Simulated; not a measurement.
# CH₉GeN: molecular dynamics (part 1 of 5)

CH₉GeN, computed with RKS PBE0/def2-mTZVP.

It belongs to a series of runs on one base structure; here: dynamics from the highest image of the converged band. Figures and captions count atoms from 1; the log counts them from 0 in places.

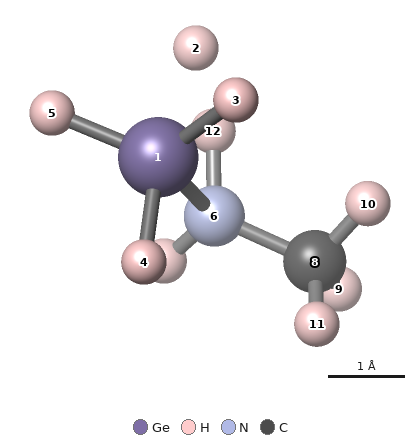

Fig. 1: The input geometry (ball-and-stick view, seen at a tilt; atoms are numbered from 1 in the order of the input). Sticks mark near contacts.

Input:
```yaml
crystal:
  periodic: [false, false, false]
  atoms:
    - { symbol: Ge, position_ang: [-0.390032, 0.111459, -0.144576] }
    - { symbol: H, position_ang: [-0.005165, -1.182335, 1.557902] }
    - { symbol: H, position_ang: [0.749089, 0.959053, 0.424201] }
    - { symbol: H, position_ang: [-1.165716, 1.054498, -1.132203] }
    - { symbol: H, position_ang: [-0.041289, -1.138383, -0.954662] }
    - { symbol: "N", position_ang: [-1.921098, -0.114533, 1.09646] }
    - { symbol: H, position_ang: [-2.717078, -0.583337, 0.666091] }
    - { symbol: C, position_ang: [-2.322185, 1.053794, 1.878391] }
    - { symbol: H, position_ang: [-3.145111, 0.808413, 2.551366] }
    - { symbol: H, position_ang: [-1.469341, 1.369286, 2.483725] }
    - { symbol: H, position_ang: [-2.623969, 1.886275, 1.239559] }
    - { symbol: H, position_ang: [-1.160104, -0.826689, 1.623348] }
basis:
  gaussian: { orbitals: def2-mTZVP }
hamiltonian:
  xc: pbe0
md:
  timestep: 0.5
  n_steps: 200
  ensemble: nve
  temperature: 100.0
  initial_velocities: maxwell_boltzmann
  seed: 10063
```

Machine: 2 threads of Arm Neoverse V1, 24 GiB of memory available, shared host.

Command:
```bash
dft run input.yaml --threads 2 --pin off --max-ram 3072MiB --backend cpu --events-out ev --progress --plain --runs-dir out
```

What the program printed:
```
Engine: dft, aarch64-unknown-linux-gnu
Functional definition: PBE0
  parameter a = 0.25
  parameter kappa = 0.804
  parameter beta = 0.06672455060314922
  exchange = (1 - a)*pbe_x(kappa = kappa, mu = beta*pi^2/3) + a*exact_x
  correlation = pbe_c(beta = beta)
1047 factors; integrals over basis functions are off by at most 5.3e-4 eV
mean field evaluation 1: about -59173.7050 eV, gradient 5.4e1 eV
mean field evaluation 2: about -59167.1414 eV, gradient 7.6e1 eV
mean field evaluation 4: about -59179.2976 eV, gradient 3.6e0 eV
mean field evaluation 8: about -59179.3578 eV, gradient 1.1e-1 eV
mean field evaluation 16: about -59179.3579 eV, gradient 7.9e-6 eV
mean field -59179.35786222 eV, -2174.8012882270 hartree, gradient 7.9e-6 eV, S^2 0.000000; 0 other end points of the search recorded, 0 dependent functions left out
the calculation of the forces begins
reference -59179.35789392 eV, -2174.8012893921 hartree; 27, 27 occupied and 74, 74 virtual orbitals, 1047 factors
md step     0: t =     0.00 fs  T =   100.0 K  F+E_penalty+E_count = -59179.35786222 eV  E_kin = 0.129260 eV  conserved = -59179.22860222 eV  (26 SCF iters)
these checks for a lower state are left out or cut short: starts, cluster_reference, orbital_swaps, neighbouring_geometries, increment
1047 factors; integrals over basis functions are off by at most 5.3e-4 eV
mean field -59179.35510150 eV, -2174.8011867725 hartree, gradient 1.6e-5 eV, S^2 0.000000; 0 other end points of the search recorded, 0 dependent functions left out
the calculation of the forces begins
reference -59179.35513322 eV, -2174.8011879383 hartree; 27, 27 occupied and 74, 74 virtual orbitals, 1047 factors
md step     1: t =     0.50 fs  T =    97.9 K  F+E_penalty+E_count = -59179.35510150 eV  E_kin = 0.126547 eV  conserved = -59179.22855477 eV  (24 SCF iters)
[... from here on the SCF iterations and repeated set-up lines of each step are left out, up to the last step ...]
md step     2: t =     1.00 fs  T =    92.2 K  F+E_penalty+E_count = -59179.34763558 eV  E_kin = 0.119193 eV  conserved = -59179.22844215 eV  (24 SCF iters)
md step     3: t =     1.50 fs  T =    84.3 K  F+E_penalty+E_count = -59179.33720894 eV  E_kin = 0.108909 eV  conserved = -59179.22829966 eV  (24 SCF iters)
md step     4: t =     2.00 fs  T =    75.7 K  F+E_penalty+E_count = -59179.32604944 eV  E_kin = 0.097883 eV  conserved = -59179.22816649 eV  (24 SCF iters)
md step     5: t =     2.50 fs  T =    68.2 K  F+E_penalty+E_count = -59179.31625165 eV  E_kin = 0.088177 eV  conserved = -59179.22807445 eV  (23 SCF iters)
md step     6: t =     3.00 fs  T =    62.8 K  F+E_penalty+E_count = -59179.30927115 eV  E_kin = 0.081231 eV  conserved = -59179.22804062 eV  (23 SCF iters)
md step     7: t =     3.50 fs  T =    60.0 K  F+E_penalty+E_count = -59179.30564964 eV  E_kin = 0.077585 eV  conserved = -59179.22806487 eV  (23 SCF iters)
md step     8: t =     4.00 fs  T =    59.5 K  F+E_penalty+E_count = -59179.30501415 eV  E_kin = 0.076882 eV  conserved = -59179.22813192 eV  (24 SCF iters)
md step     9: t =     4.50 fs  T =    60.4 K  F+E_penalty+E_count = -59179.30632104 eV  E_kin = 0.078105 eV  conserved = -59179.22821592 eV  (24 SCF iters)
md step    10: t =     5.00 fs  T =    61.9 K  F+E_penalty+E_count = -59179.30826825 eV  E_kin = 0.079981 eV  conserved = -59179.22828695 eV  (23 SCF iters)
md step    11: t =     5.50 fs  T =    63.0 K  F+E_penalty+E_count = -59179.30977107 eV  E_kin = 0.081453 eV  conserved = -59179.22831843 eV  (24 SCF iters)
md step    12: t =     6.00 fs  T =    63.5 K  F+E_penalty+E_count = -59179.31038063 eV  E_kin = 0.082086 eV  conserved = -59179.22829490 eV  (24 SCF iters)
md step    13: t =     6.50 fs  T =    63.7 K  F+E_penalty+E_count = -59179.31051695 eV  E_kin = 0.082297 eV  conserved = -59179.22821974 eV  (24 SCF iters)
md step    14: t =     7.00 fs  T =    64.4 K  F+E_penalty+E_count = -59179.31140350 eV  E_kin = 0.083285 eV  conserved = -59179.22811825 eV  (24 SCF iters)
md step    15: t =     7.50 fs  T =    67.0 K  F+E_penalty+E_count = -59179.31466564 eV  E_kin = 0.086634 eV  conserved = -59179.22803137 eV  (25 SCF iters)
md step    16: t =     8.00 fs  T =    72.5 K  F+E_penalty+E_count = -59179.32169479 eV  E_kin = 0.093695 eV  conserved = -59179.22799974 eV  (25 SCF iters)
md step    17: t =     8.50 fs  T =    81.2 K  F+E_penalty+E_count = -59179.33302765 eV  E_kin = 0.104984 eV  conserved = -59179.22804395 eV  (25 SCF iters)
md step    18: t =     9.00 fs  T =    92.8 K  F+E_penalty+E_count = -59179.34804135 eV  E_kin = 0.119890 eV  conserved = -59179.22815130 eV  (30 SCF iters)
md step    19: t =     9.50 fs  T =   105.9 K  F+E_penalty+E_count = -59179.36515222 eV  E_kin = 0.136872 eV  conserved = -59179.22827993 eV  (29 SCF iters)
md step    20: t =    10.00 fs  T =   119.2 K  F+E_penalty+E_count = -59179.38245692 eV  E_kin = 0.154079 eV  conserved = -59179.22837760 eV  (27 SCF iters)
md step    21: t =    10.50 fs  T =   131.6 K  F+E_penalty+E_count = -59179.39853134 eV  E_kin = 0.170126 eV  conserved = -59179.22840510 eV  (29 SCF iters)
md step    22: t =    11.00 fs  T =   142.9 K  F+E_penalty+E_count = -59179.41303261 eV  E_kin = 0.184681 eV  conserved = -59179.22835162 eV  (29 SCF iters)
md step    23: t =    11.50 fs  T =   153.7 K  F+E_penalty+E_count = -59179.42686408 eV  E_kin = 0.198627 eV  conserved = -59179.22823743 eV  (28 SCF iters)
md step    24: t =    12.00 fs  T =   165.4 K  F+E_penalty+E_count = -59179.44186397 eV  E_kin = 0.213760 eV  conserved = -59179.22810355 eV  (28 SCF iters)
md step    25: t =    12.50 fs  T =   179.6 K  F+E_penalty+E_count = -59179.46016911 eV  E_kin = 0.232173 eV  conserved = -59179.22799592 eV  (24 SCF iters)
md step    26: t =    13.00 fs  T =   197.7 K  F+E_penalty+E_count = -59179.48350210 eV  E_kin = 0.255553 eV  conserved = -59179.22794921 eV  (24 SCF iters)
md step    27: t =    13.50 fs  T =   220.2 K  F+E_penalty+E_count = -59179.51263246 eV  E_kin = 0.284656 eV  conserved = -59179.22797642 eV  (24 SCF iters)
md step    28: t =    14.00 fs  T =   246.9 K  F+E_penalty+E_count = -59179.54717591 eV  E_kin = 0.319109 eV  conserved = -59179.22806687 eV  (24 SCF iters)
md step    29: t =    14.50 fs  T =   276.6 K  F+E_penalty+E_count = -59179.58576349 eV  E_kin = 0.357571 eV  conserved = -59179.22819257 eV  (24 SCF iters)
md step    30: t =    15.00 fs  T =   308.0 K  F+E_penalty+E_count = -59179.62648467 eV  E_kin = 0.398166 eV  conserved = -59179.22831871 eV  (29 SCF iters)
md step    31: t =    15.50 fs  T =   339.6 K  F+E_penalty+E_count = -59179.66743953 eV  E_kin = 0.439024 eV  conserved = -59179.22841513 eV  (29 SCF iters)
md step    32: t =    16.00 fs  T =   370.4 K  F+E_penalty+E_count = -59179.70722671 eV  E_kin = 0.478763 eV  conserved = -59179.22846363 eV  (29 SCF iters)
md step    33: t =    16.50 fs  T =   399.8 K  F+E_penalty+E_count = -59179.74524135 eV  E_kin = 0.516779 eV  conserved = -59179.22846245 eV  (29 SCF iters)
md step    34: t =    17.00 fs  T =   428.0 K  F+E_penalty+E_count = -59179.78171219 eV  E_kin = 0.553285 eV  conserved = -59179.22842701 eV  (29 SCF iters)
md step    35: t =    17.50 fs  T =   455.7 K  F+E_penalty+E_count = -59179.81745858 eV  E_kin = 0.589070 eV  conserved = -59179.22838876 eV  (29 SCF iters)
md step    36: t =    18.00 fs  T =   483.5 K  F+E_penalty+E_count = -59179.85338794 eV  E_kin = 0.624997 eV  conserved = -59179.22839071 eV  (28 SCF iters)
md step    37: t =    18.50 fs  T =   511.6 K  F+E_penalty+E_count = -59179.88982742 eV  E_kin = 0.661355 eV  conserved = -59179.22847261 eV  (29 SCF iters)
md step    38: t =    19.00 fs  T =   539.4 K  F+E_penalty+E_count = -59179.92592478 eV  E_kin = 0.697275 eV  conserved = -59179.22864932 eV  (29 SCF iters)
md step    39: t =    19.50 fs  T =   565.2 K  F+E_penalty+E_count = -59179.95943791 eV  E_kin = 0.730543 eV  conserved = -59179.22889479 eV  (29 SCF iters)
md step    40: t =    20.00 fs  T =   586.4 K  F+E_penalty+E_count = -59179.98713408 eV  E_kin = 0.757988 eV  conserved = -59179.22914649 eV  (26 SCF iters)
md step    41: t =    20.50 fs  T =   600.7 K  F+E_penalty+E_count = -59180.00574920 eV  E_kin = 0.776425 eV  conserved = -59179.22932449 eV  (28 SCF iters)
md step    42: t =    21.00 fs  T =   606.4 K  F+E_penalty+E_count = -59180.01319577 eV  E_kin = 0.783834 eV  conserved = -59179.22936179 eV  (29 SCF iters)
md step    43: t =    21.50 fs  T =   603.7 K  F+E_penalty+E_count = -59180.00956161 eV  E_kin = 0.780332 eV  conserved = -59179.22922946 eV  (29 SCF iters)
md step    44: t =    22.00 fs  T =   594.6 K  F+E_penalty+E_count = -59179.99751873 eV  E_kin = 0.768572 eV  conserved = -59179.22894655 eV  (28 SCF iters)
md step    45: t =    22.50 fs  T =   582.9 K  F+E_penalty+E_count = -59179.98199113 eV  E_kin = 0.753417 eV  conserved = -59179.22857435 eV  (29 SCF iters)
md step    46: t =    23.00 fs  T =   573.2 K  F+E_penalty+E_count = -59179.96917225 eV  E_kin = 0.740970 eV  conserved = -59179.22820224 eV  (28 SCF iters)
md step    47: t =    23.50 fs  T =   570.3 K  F+E_penalty+E_count = -59179.96512763 eV  E_kin = 0.737200 eV  conserved = -59179.22792743 eV  (29 SCF iters)
md step    48: t =    24.00 fs  T =   577.5 K  F+E_penalty+E_count = -59179.97430135 eV  E_kin = 0.746472 eV  conserved = -59179.22782955 eV  (28 SCF iters)
md step    49: t =    24.50 fs  T =   596.0 K  F+E_penalty+E_count = -59179.99831658 eV  E_kin = 0.770374 eV  conserved = -59179.22794300 eV  (28 SCF iters)
md step    50: t =    25.00 fs  T =   624.5 K  F+E_penalty+E_count = -59180.03547477 eV  E_kin = 0.807235 eV  conserved = -59179.22824016 eV  (29 SCF iters)
md step    51: t =    25.50 fs  T =   659.6 K  F+E_penalty+E_count = -59180.08118357 eV  E_kin = 0.852544 eV  conserved = -59179.22863971 eV  (29 SCF iters)
md step    52: t =    26.00 fs  T =   696.4 K  F+E_penalty+E_count = -59180.12918362 eV  E_kin = 0.900145 eV  conserved = -59179.22903862 eV  (29 SCF iters)
md step    53: t =    26.50 fs  T =   730.1 K  F+E_penalty+E_count = -59180.17311532 eV  E_kin = 0.943767 eV  conserved = -59179.22934813 eV  (29 SCF iters)
md step    54: t =    27.00 fs  T =   756.9 K  F+E_penalty+E_count = -59180.20789507 eV  E_kin = 0.978379 eV  conserved = -59179.22951617 eV  (28 SCF iters)
md step    55: t =    27.50 fs  T =   774.4 K  F+E_penalty+E_count = -59180.23055369 eV  E_kin = 1.001021 eV  conserved = -59179.22953241 eV  (28 SCF iters)
md step    56: t =    28.00 fs  T =   782.2 K  F+E_penalty+E_count = -59180.24044683 eV  E_kin = 1.011027 eV  conserved = -59179.22942006 eV  (28 SCF iters)
md step    57: t =    28.50 fs  T =   781.1 K  F+E_penalty+E_count = -59180.23893749 eV  E_kin = 1.009714 eV  conserved = -59179.22922373 eV  (29 SCF iters)
md step    58: t =    29.00 fs  T =   773.4 K  F+E_penalty+E_count = -59180.22873323 eV  E_kin = 0.999738 eV  conserved = -59179.22899547 eV  (29 SCF iters)
md step    59: t =    29.50 fs  T =   761.5 K  F+E_penalty+E_count = -59180.21309718 eV  E_kin = 0.984316 eV  conserved = -59179.22878072 eV  (26 SCF iters)
md step    60: t =    30.00 fs  T =   747.8 K  F+E_penalty+E_count = -59180.19515094 eV  E_kin = 0.966543 eV  conserved = -59179.22860766 eV  (29 SCF iters)
md step    61: t =    30.50 fs  T =   734.1 K  F+E_penalty+E_count = -59180.17742930 eV  E_kin = 0.948944 eV  conserved = -59179.22848541 eV  (28 SCF iters)
md step    62: t =    31.00 fs  T =   722.0 K  F+E_penalty+E_count = -59180.16171905 eV  E_kin = 0.933308 eV  conserved = -59179.22841097 eV  (29 SCF iters)
md step    63: t =    31.50 fs  T =   712.3 K  F+E_penalty+E_count = -59180.14909225 eV  E_kin = 0.920716 eV  conserved = -59179.22837654 eV  (29 SCF iters)
md step    64: t =    32.00 fs  T =   705.3 K  F+E_penalty+E_count = -59180.14002600 eV  E_kin = 0.911654 eV  conserved = -59179.22837172 eV  (28 SCF iters)
md step    65: t =    32.50 fs  T =   701.1 K  F+E_penalty+E_count = -59180.13457334 eV  E_kin = 0.906192 eV  conserved = -59179.22838129 eV  (29 SCF iters)
md step    66: t =    33.00 fs  T =   699.5 K  F+E_penalty+E_count = -59180.13260667 eV  E_kin = 0.904220 eV  conserved = -59179.22838621 eV  (29 SCF iters)
md step    67: t =    33.50 fs  T =   700.7 K  F+E_penalty+E_count = -59180.13410750 eV  E_kin = 0.905735 eV  conserved = -59179.22837232 eV  (29 SCF iters)
md step    68: t =    34.00 fs  T =   704.8 K  F+E_penalty+E_count = -59180.13937344 eV  E_kin = 0.911033 eV  conserved = -59179.22834076 eV  (29 SCF iters)
md step    69: t =    34.50 fs  T =   712.3 K  F+E_penalty+E_count = -59180.14898645 eV  E_kin = 0.920673 eV  conserved = -59179.22831345 eV  (28 SCF iters)
md step    70: t =    35.00 fs  T =   723.5 K  F+E_penalty+E_count = -59180.16347437 eV  E_kin = 0.935147 eV  conserved = -59179.22832715 eV  (29 SCF iters)
md step    71: t =    35.50 fs  T =   738.3 K  F+E_penalty+E_count = -59180.18275307 eV  E_kin = 0.954333 eV  conserved = -59179.22842016 eV  (28 SCF iters)
md step    72: t =    36.00 fs  T =   755.8 K  F+E_penalty+E_count = -59180.20555530 eV  E_kin = 0.976940 eV  conserved = -59179.22861541 eV  (28 SCF iters)
md step    73: t =    36.50 fs  T =   773.8 K  F+E_penalty+E_count = -59180.22910650 eV  E_kin = 1.000201 eV  conserved = -59179.22890503 eV  (28 SCF iters)
md step    74: t =    37.00 fs  T =   789.1 K  F+E_penalty+E_count = -59180.24929024 eV  E_kin = 1.020052 eV  conserved = -59179.22923794 eV  (29 SCF iters)
md step    75: t =    37.50 fs  T =   798.4 K  F+E_penalty+E_count = -59180.26147410 eV  E_kin = 1.031956 eV  conserved = -59179.22951809 eV  (29 SCF iters)
md step    76: t =    38.00 fs  T =   798.7 K  F+E_penalty+E_count = -59180.26200238 eV  E_kin = 1.032382 eV  conserved = -59179.22962003 eV  (28 SCF iters)
md step    77: t =    38.50 fs  T =   789.6 K  F+E_penalty+E_count = -59180.25008008 eV  E_kin = 1.020649 eV  conserved = -59179.22943150 eV  (28 SCF iters)
md step    78: t =    39.00 fs  T =   774.0 K  F+E_penalty+E_count = -59180.22938265 eV  E_kin = 1.000464 eV  conserved = -59179.22891841 eV  (26 SCF iters)
md step    79: t =    39.50 fs  T =   758.3 K  F+E_penalty+E_count = -59180.20842315 eV  E_kin = 0.980238 eV  conserved = -59179.22818479 eV  (29 SCF iters)
md step    80: t =    40.00 fs  T =   751.5 K  F+E_penalty+E_count = -59180.19883380 eV  E_kin = 0.971356 eV  conserved = -59179.22747739 eV  (28 SCF iters)
md step    81: t =    40.50 fs  T =   761.6 K  F+E_penalty+E_count = -59180.21157844 eV  E_kin = 0.984484 eV  conserved = -59179.22709411 eV  (28 SCF iters)
md step    82: t =    41.00 fs  T =   793.2 K  F+E_penalty+E_count = -59180.25249345 eV  E_kin = 1.025267 eV  conserved = -59179.22722687 eV  (29 SCF iters)
md step    83: t =    41.50 fs  T =   844.5 K  F+E_penalty+E_count = -59180.31945251 eV  E_kin = 1.091609 eV  conserved = -59179.22784384 eV  (29 SCF iters)
md step    84: t =    42.00 fs  T =   908.4 K  F+E_penalty+E_count = -59180.40284305 eV  E_kin = 1.174137 eV  conserved = -59179.22870636 eV  (29 SCF iters)
md step    85: t =    42.50 fs  T =   974.5 K  F+E_penalty+E_count = -59180.48912418 eV  E_kin = 1.259620 eV  conserved = -59179.22950445 eV  (29 SCF iters)
md step    86: t =    43.00 fs  T =  1033.2 K  F+E_penalty+E_count = -59180.56551708 eV  E_kin = 1.335511 eV  conserved = -59179.23000591 eV  (28 SCF iters)
md step    87: t =    43.50 fs  T =  1078.1 K  F+E_penalty+E_count = -59180.62362606 eV  E_kin = 1.393497 eV  conserved = -59179.23012865 eV  (29 SCF iters)
md step    88: t =    44.00 fs  T =  1107.0 K  F+E_penalty+E_count = -59180.66084868 eV  E_kin = 1.430924 eV  conserved = -59179.22992480 eV  (29 SCF iters)
md step    89: t =    44.50 fs  T =  1121.9 K  F+E_penalty+E_count = -59180.67972589 eV  E_kin = 1.450207 eV  conserved = -59179.22951923 eV  (27 SCF iters)
md step    90: t =    45.00 fs  T =  1127.2 K  F+E_penalty+E_count = -59180.68610047 eV  E_kin = 1.457051 eV  conserved = -59179.22904923 eV  (27 SCF iters)
md step    91: t =    45.50 fs  T =  1128.2 K  F+E_penalty+E_count = -59180.68700025 eV  E_kin = 1.458374 eV  conserved = -59179.22862651 eV  (27 SCF iters)
md step    92: t =    46.00 fs  T =  1129.9 K  F+E_penalty+E_count = -59180.68885775 eV  E_kin = 1.460536 eV  conserved = -59179.22832221 eV  (27 SCF iters)
md step    93: t =    46.50 fs  T =  1135.8 K  F+E_penalty+E_count = -59180.69633736 eV  E_kin = 1.468171 eV  conserved = -59179.22816599 eV  (27 SCF iters)
md step    94: t =    47.00 fs  T =  1147.8 K  F+E_penalty+E_count = -59180.71181743 eV  E_kin = 1.483666 eV  conserved = -59179.22815095 eV  (27 SCF iters)
md step    95: t =    47.50 fs  T =  1166.0 K  F+E_penalty+E_count = -59180.73546630 eV  E_kin = 1.507226 eV  conserved = -59179.22824052 eV  (27 SCF iters)
md step    96: t =    48.00 fs  T =  1189.4 K  F+E_penalty+E_count = -59180.76579676 eV  E_kin = 1.537417 eV  conserved = -59179.22837988 eV  (27 SCF iters)
md step    97: t =    48.50 fs  T =  1216.2 K  F+E_penalty+E_count = -59180.80051794 eV  E_kin = 1.572006 eV  conserved = -59179.22851177 eV  (25 SCF iters)
md step    98: t =    49.00 fs  T =  1244.6 K  F+E_penalty+E_count = -59180.83742566 eV  E_kin = 1.608829 eV  conserved = -59179.22859712 eV  (27 SCF iters)
md step    99: t =    49.50 fs  T =  1273.7 K  F+E_penalty+E_count = -59180.87500882 eV  E_kin = 1.646375 eV  conserved = -59179.22863355 eV  (27 SCF iters)
md step   100: t =    50.00 fs  T =  1302.7 K  F+E_penalty+E_count = -59180.91249460 eV  E_kin = 1.683834 eV  conserved = -59179.22866023 eV  (27 SCF iters)
md step   101: t =    50.50 fs  T =  1331.1 K  F+E_penalty+E_count = -59180.94927238 eV  E_kin = 1.720533 eV  conserved = -59179.22873966 eV  (27 SCF iters)
md step   102: t =    51.00 fs  T =  1357.8 K  F+E_penalty+E_count = -59180.98397862 eV  E_kin = 1.755058 eV  conserved = -59179.22892093 eV  (28 SCF iters)
md step   103: t =    51.50 fs  T =  1380.6 K  F+E_penalty+E_count = -59181.01379475 eV  E_kin = 1.784590 eV  conserved = -59179.22920452 eV  (27 SCF iters)
md step   104: t =    52.00 fs  T =  1396.4 K  F+E_penalty+E_count = -59181.03448399 eV  E_kin = 1.804955 eV  conserved = -59179.22952905 eV  (28 SCF iters)
md step   105: t =    52.50 fs  T =  1401.5 K  F+E_penalty+E_count = -59181.04135585 eV  E_kin = 1.811568 eV  conserved = -59179.22978759 eV  (27 SCF iters)
md step   106: t =    53.00 fs  T =  1393.3 K  F+E_penalty+E_count = -59181.03090490 eV  E_kin = 1.801041 eV  conserved = -59179.22986364 eV  (27 SCF iters)
md step   107: t =    53.50 fs  T =  1371.6 K  F+E_penalty+E_count = -59181.00256936 eV  E_kin = 1.772897 eV  conserved = -59179.22967202 eV  (27 SCF iters)
md step   108: t =    54.00 fs  T =  1339.0 K  F+E_penalty+E_count = -59180.95996392 eV  E_kin = 1.730765 eV  conserved = -59179.22919870 eV  (27 SCF iters)
md step   109: t =    54.50 fs  T =  1301.6 K  F+E_penalty+E_count = -59180.91098313 eV  E_kin = 1.682453 eV  conserved = -59179.22852974 eV  (28 SCF iters)
md step   110: t =    55.00 fs  T =  1267.6 K  F+E_penalty+E_count = -59180.86636832 eV  E_kin = 1.638517 eV  conserved = -59179.22785098 eV  (27 SCF iters)
md step   111: t =    55.50 fs  T =  1245.1 K  F+E_penalty+E_count = -59180.83680573 eV  E_kin = 1.609411 eV  conserved = -59179.22739522 eV  (22 SCF iters)
```

The PBE0/def2-mTZVP dynamics run behind this (12 atoms in its input) took 8.5 min of wall time on 2 threads of Arm Neoverse V1. The machine was shared with other jobs. The program was a development build.
